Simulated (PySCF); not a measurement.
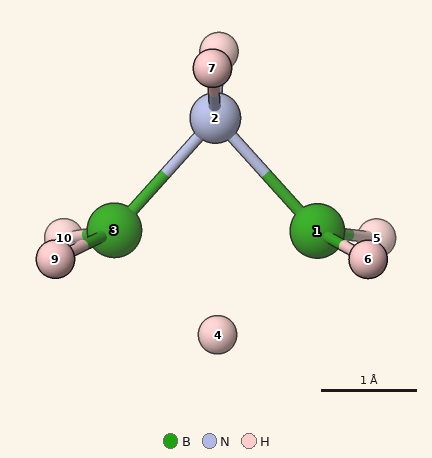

Fig. 1: The structure (ball-and-stick view, seen on its broad side; atoms are numbered from 1 in the order of the input). Bond lengths as drawn: B–H 1.30 Å, B–N 1.60 Å and H–N 1.09 Å.

# Frequency calculation of B$_{2}$NH$_{7}$

- system: B$_{2}$NH$_{7}$
- method: CAM-QTP00/MINAO, RKS (PySCF 2.14.0)

The geometry was optimised with CAM-QTP00/MINAO symmetrised. Figures and captions count atoms from 1; the log counts them from 0 in places.

**Output**
```
converged SCF energy = -108.39775370736
Final energy -108.39775370735977
Mode                                 0                   1                   2
Irrep
Freq [cm^-1]                      246.9243            426.8703            594.1618
Reduced mass [au]                   1.0479              1.6066              2.7719
Force const [Dyne/A]                0.0376              0.1725              0.5765
Char temp [K]                     355.2690            614.1713            854.8665
Normal mode                   x     y     z       x     y     z       x     y     z
       0   B                 0.01  0.00  0.02   -0.09  0.06  0.05    0.01  0.16 -0.02
       1   N                -0.02 -0.00 -0.04    0.02  0.05 -0.01    0.08 -0.04 -0.05
       2   B                 0.02  0.00  0.02    0.11 -0.03 -0.07   -0.08 -0.12  0.05
       3   H                -0.24 -0.03 -0.40   -0.17 -0.41  0.14   -0.06  0.01  0.04
       4   H                 0.08  0.39  0.13    0.12 -0.28 -0.11   -0.02  0.24  0.00
       5   H                 0.10 -0.38  0.16    0.16 -0.25 -0.04   -0.02  0.25 -0.01
       6   H                -0.10  0.03 -0.05   -0.03 -0.07  0.03    0.04 -0.04 -0.05
       7   H                 0.01 -0.04 -0.11   -0.03 -0.07  0.02    0.07 -0.04 -0.02
       8   H                 0.33  0.24 -0.02   -0.26 -0.03  0.11   -0.21 -0.14  0.12
       9   H                -0.18 -0.23  0.31   -0.22 -0.02  0.17   -0.21 -0.14  0.14
Mode                                 3                   4                   5
Irrep
Freq [cm^-1]                      651.0626            678.9189            752.1215
Reduced mass [au]                   1.1503              1.0427              1.0487
Force const [Dyne/A]                0.2873              0.2832              0.3495
Char temp [K]                     936.7341            976.8131           1082.1354
Normal mode                   x     y     z       x     y     z       x     y     z
       0   B                 0.04  0.00  0.07   -0.02  0.00 -0.04    0.02 -0.00  0.04
       1   N                -0.00  0.00 -0.00   -0.01 -0.00 -0.01   -0.00 -0.00  0.00
       2   B                -0.04 -0.00 -0.07   -0.02 -0.00 -0.03   -0.02  0.00 -0.04
       3   H                 0.01  0.00  0.01    0.06  0.00  0.11    0.02  0.01  0.02
       4   H                -0.31 -0.23  0.06    0.35  0.09 -0.08    0.26 -0.36 -0.12
       5   H                 0.20  0.22 -0.26   -0.23 -0.08  0.27   -0.26  0.38  0.15
       6   H                -0.09 -0.29  0.09    0.46 -0.16  0.04    0.03  0.07 -0.02
       7   H                 0.10  0.28 -0.06   -0.19  0.18  0.40   -0.03 -0.07  0.02
       8   H                 0.04  0.41  0.09   -0.08  0.27  0.14    0.42  0.00 -0.26
       9   H                 0.09 -0.41  0.12    0.17 -0.28  0.03   -0.44  0.00  0.24
Mode                                 6                   7                   8
Irrep
Freq [cm^-1]                      877.6348            886.2262            933.7906
Reduced mass [au]                   1.9543              1.3846              1.1392
Force const [Dyne/A]                0.8869              0.6407              0.5853
Char temp [K]                    1262.7211           1275.0823           1343.5168
Normal mode                   x     y     z       x     y     z       x     y     z
       0   B                 0.11  0.07 -0.07   -0.01 -0.05  0.01   -0.03 -0.00 -0.06
       1   N                -0.06 -0.09  0.04    0.06 -0.07 -0.03    0.03  0.00  0.04
       2   B                -0.03  0.10  0.01    0.02  0.11 -0.01   -0.03 -0.00 -0.05
       3   H                -0.01  0.02  0.01    0.08 -0.03 -0.05    0.38  0.03  0.64
       4   H                 0.27 -0.08 -0.16   -0.32  0.05  0.11   -0.03  0.26  0.02
       5   H                 0.27 -0.08 -0.15   -0.24  0.05  0.22    0.03 -0.25  0.02
       6   H                -0.15 -0.29  0.10    0.07 -0.14 -0.03   -0.18  0.08  0.02
       7   H                -0.15 -0.28  0.10    0.06 -0.13 -0.03    0.11 -0.08 -0.14
       8   H                -0.11  0.05  0.02   -0.27  0.30  0.22    0.16  0.12 -0.09
       9   H                -0.08  0.06  0.08   -0.32  0.30  0.11   -0.15 -0.14  0.12
Mode                                 9                  10                  11
Irrep
Freq [cm^-1]                      969.1016            974.1630           1019.6762
Reduced mass [au]                   1.2976              1.1440              1.3699
Force const [Dyne/A]                0.7180              0.6397              0.8392
Char temp [K]                    1394.3215           1401.6036           1467.0870
Normal mode                   x     y     z       x     y     z       x     y     z
       0   B                 0.03 -0.08 -0.02   -0.05 -0.06  0.03   -0.03 -0.00 -0.05
       1   N                -0.05  0.03  0.03   -0.01  0.00  0.01    0.06  0.00  0.10
       2   B                 0.07  0.05 -0.04    0.02 -0.07 -0.01   -0.03 -0.00 -0.05
       3   H                 0.09 -0.06 -0.07    0.04  0.01 -0.00   -0.15 -0.01 -0.25
       4   H                 0.04  0.33  0.11    0.42  0.32  0.07    0.27 -0.07 -0.13
       5   H                -0.09  0.32 -0.11    0.14  0.28 -0.43   -0.25  0.09  0.15
       6   H                -0.02  0.03  0.03    0.00  0.01  0.00   -0.33  0.14  0.06
       7   H                -0.05  0.02  0.01   -0.01  0.02  0.00    0.22 -0.16 -0.24
       8   H                -0.34 -0.37 -0.05    0.04  0.34  0.20   -0.19  0.19  0.12
       9   H                -0.09 -0.33  0.34   -0.18  0.31 -0.14    0.20 -0.17 -0.10
Mode                                12                  13                  14
Irrep
Freq [cm^-1]                     1055.8427           1087.9793           1106.0659
Reduced mass [au]                   2.6189              1.1430              1.3320
Force const [Dyne/A]                1.7202              0.7971              0.9601
Char temp [K]                    1519.1225           1565.3600           1591.3825
Normal mode                   x     y     z       x     y     z       x     y     z
       0   B                -0.12 -0.03  0.08    0.03  0.02  0.06    0.02 -0.04  0.02
       1   N                 0.09 -0.05 -0.05   -0.01 -0.04  0.01    0.04  0.11 -0.03
       2   B                -0.06  0.14  0.03   -0.02  0.01 -0.06   -0.04 -0.03 -0.00
       3   H                -0.03  0.02  0.02    0.02  0.04 -0.01   -0.05 -0.13  0.04
       4   H                 0.25  0.01  0.03   -0.11 -0.07  0.06   -0.13  0.10  0.09
       5   H                 0.10 -0.01 -0.24    0.18 -0.01 -0.10   -0.05  0.12  0.01
       6   H                 0.12 -0.09 -0.05    0.28  0.68 -0.20   -0.12 -0.26  0.08
       7   H                 0.10 -0.10 -0.07   -0.14 -0.36  0.10   -0.27 -0.64  0.19
       8   H                 0.04 -0.18 -0.20   -0.12  0.16  0.06    0.10  0.05 -0.04
       9   H                 0.19 -0.15  0.08    0.03 -0.15 -0.00    0.12 -0.05 -0.10
Mode                                15                  16                  17
Irrep
Freq [cm^-1]                     1300.6600           1525.0659           1743.1626
Reduced mass [au]                   1.1020              1.1100              1.0564
Force const [Dyne/A]                1.0984              1.5210              1.8913
Char temp [K]                    1871.3602           2194.2303           2508.0228
Normal mode                   x     y     z       x     y     z       x     y     z
       0   B                -0.04 -0.02  0.02   -0.01 -0.01  0.01   -0.02  0.04  0.01
       1   N                 0.02  0.05 -0.01    0.06 -0.04 -0.04   -0.01  0.00  0.01
       2   B                 0.01 -0.05 -0.00    0.00  0.02 -0.00   -0.04 -0.00  0.02
       3   H                 0.33  0.72 -0.23   -0.01  0.01  0.01    0.74 -0.47 -0.41
       4   H                 0.07 -0.21 -0.03    0.00  0.00  0.01    0.01 -0.02 -0.02
       5   H                 0.07 -0.21 -0.03   -0.00  0.00 -0.01    0.02 -0.02  0.00
       6   H                -0.05 -0.10  0.03   -0.61  0.22 -0.12   -0.03  0.01  0.01
       7   H                -0.05 -0.11  0.04   -0.21  0.26  0.59   -0.02  0.02  0.02
       8   H                -0.17 -0.07  0.10   -0.01 -0.00 -0.00    0.04  0.00 -0.01
       9   H                -0.17 -0.07  0.11    0.00 -0.00  0.01    0.03  0.00 -0.03
Mode                                18                  19                  20
Irrep
Freq [cm^-1]                     2501.3928           2508.7537           2638.0511
Reduced mass [au]                   1.0539              1.0615              1.1468
Force const [Dyne/A]                3.8852              3.9362              4.7022
Char temp [K]                    3598.9473           3609.5381           3795.5681
Normal mode                   x     y     z       x     y     z       x     y     z
       0   B                 0.03  0.04 -0.02   -0.03 -0.03  0.02   -0.06 -0.01 -0.10
       1   N                -0.00 -0.00  0.00    0.00 -0.00 -0.00    0.00  0.00  0.00
       2   B                 0.00  0.04 -0.01    0.00  0.06 -0.01   -0.00 -0.00 -0.00
       3   H                -0.01 -0.04  0.01   -0.00 -0.01  0.00    0.00  0.00  0.00
       4   H                 0.10 -0.16  0.52   -0.07  0.12 -0.38    0.12 -0.19  0.61
       5   H                -0.40 -0.20 -0.32    0.29  0.15  0.24    0.47  0.24  0.39
       6   H                -0.00 -0.01  0.00    0.01 -0.01 -0.00   -0.00 -0.00 -0.00
       7   H                -0.00 -0.01  0.00    0.01 -0.01 -0.00    0.00  0.00 -0.00
       8   H                 0.18 -0.18  0.36    0.24 -0.25  0.49    0.00 -0.01  0.01
       9   H                -0.18 -0.19 -0.26   -0.24 -0.25 -0.36    0.01  0.01  0.01
Mode                                21                  22                  23
Irrep
Freq [cm^-1]                     2642.4630           3368.1789           3514.9620
Reduced mass [au]                   1.1464              1.0564              1.1004
Force const [Dyne/A]                4.7162              7.0608              8.0103
Char temp [K]                    3801.9159           4846.0595           5057.2477
Normal mode                   x     y     z       x     y     z       x     y     z
       0   B                 0.00  0.00  0.00    0.00  0.00 -0.00   -0.00 -0.00 -0.00
       1   N                 0.00  0.00  0.00   -0.05  0.03  0.02   -0.04 -0.01 -0.07
       2   B                -0.06 -0.01 -0.09    0.00 -0.00 -0.00   -0.00  0.00 -0.00
       3   H                 0.00  0.00  0.00    0.01 -0.00 -0.00   -0.00  0.00  0.00
       4   H                -0.00  0.00 -0.01    0.01 -0.00  0.00    0.00 -0.00  0.00
       5   H                -0.01 -0.00 -0.01    0.00 -0.00 -0.00    0.00  0.00  0.00
       6   H                -0.00  0.01 -0.00    0.00 -0.17 -0.58   -0.01  0.22  0.71
       7   H                -0.00 -0.00 -0.00    0.65 -0.16  0.36    0.50 -0.13  0.28
       8   H                 0.24 -0.24  0.48    0.00 -0.00 -0.00    0.00  0.00  0.00
       9   H                 0.35  0.35  0.51    0.00 -0.00  0.00    0.00  0.00  0.00
temperature 298.1500 [K]
pressure 101325.00 [Pa]
Rotational constants [GHz] 18.86038 11.86748 9.10503
Symmetry number 1
Zero-point energy (ZPE) 0.07747 [Eh]   203384.479 [J/mol]
                           tot       elec      trans        rot        vib
Entropy [J/mol/K]       270.945      0.000    155.562     94.485     20.897
Cv [J/mol/K]             69.174      0.000     12.472     12.472     44.230
Cp [J/mol/K]             77.488      0.000     20.786     12.472     44.230
Internal energy [J/mol]                      3718.434   3718.434 207753.426
Internal energy [Eh]   -108.31579  -108.39775
Enthalpy [J/mol]                             6197.391   3718.434 207753.426
Enthalpy [Eh]          -108.31485
Gibbs free energy [J/mol]                  -40183.438 -24452.377 201522.955
Gibbs free energy [Eh] -108.34562
```

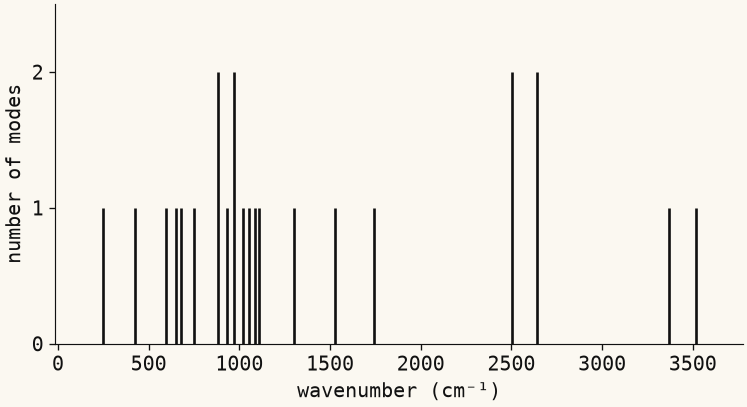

Fig. 2: Harmonic vibrational wavenumbers from the force constants; neighbouring modes closer than 15 cm⁻¹ are counted in one stick. 24 modes from 247 to 3515 cm⁻¹, none imaginary.

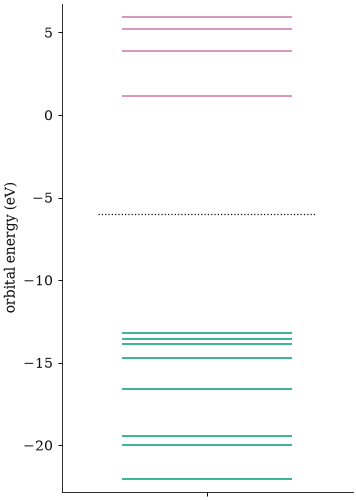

Fig. 3: Orbital energies near the frontier; the dotted line parts filled from empty levels, and levels within 0.02 eV of each other stand side by side. Highest filled −13.20 eV, lowest empty 1.14 eV, 14.34 eV apart.

This output came from the following input.

**Input (calc.py)**
```python
from pyscf import gto, dft, symm
from pyscf.hessian import thermo

mol = gto.M(
    atom='''
B    0.728884   0.762759  -0.467843
N   -0.593349   0.336428   0.334113
B   -0.053898  -1.147835   0.087798
H    1.202650  -0.669923  -0.676135
H    0.504047   1.146402  -1.688937
H    1.667242   1.248148   0.288516
H   -0.617747   0.654166   1.371358
H   -1.526386   0.574687  -0.173346
H    0.469489  -1.698302   1.144668
H   -0.693701  -1.800048  -0.832779
''',
    max_memory=1860,
    verbose=3,
    basis='minao',
)

myscf = dft.RKS(mol, xc='hyb_gga_xc_cam_qtp_00')
myscf = myscf.density_fit(auxbasis='cc-pvdz-jkfit')
myscf.kernel()

e_final = myscf.e_tot
print('Final energy', e_final)
hess = myscf.Hessian().kernel()
modes = thermo.harmonic_analysis(mol, hess)
thermo.dump_normal_mode(mol, modes)
symm.geom.TOLERANCE = 1e-3  # for the symmetry number
th = thermo.thermo(myscf, modes['freq_au'], 298.15, 101325)
thermo.dump_thermo(mol, th)
```

Launched with:
```bash
OMP_NUM_THREADS=1 python calc.py
```

**Results in brief**

```tsv
quantity	value
outcome	converged
total energy	−108.397754 hartree
basis functions	22
HOMO	−13.20 eV
LUMO	1.14 eV
zero-point energy	0.077465 hartree
dipole moment	4.20 D
wavenumbers, lowest and highest	247 and 3515 cm⁻¹
hardware	1 thread of Arm Neoverse V2, 24 GiB of memory available, shared host
wall time	21 s
peak memory	0.41 GiB
```
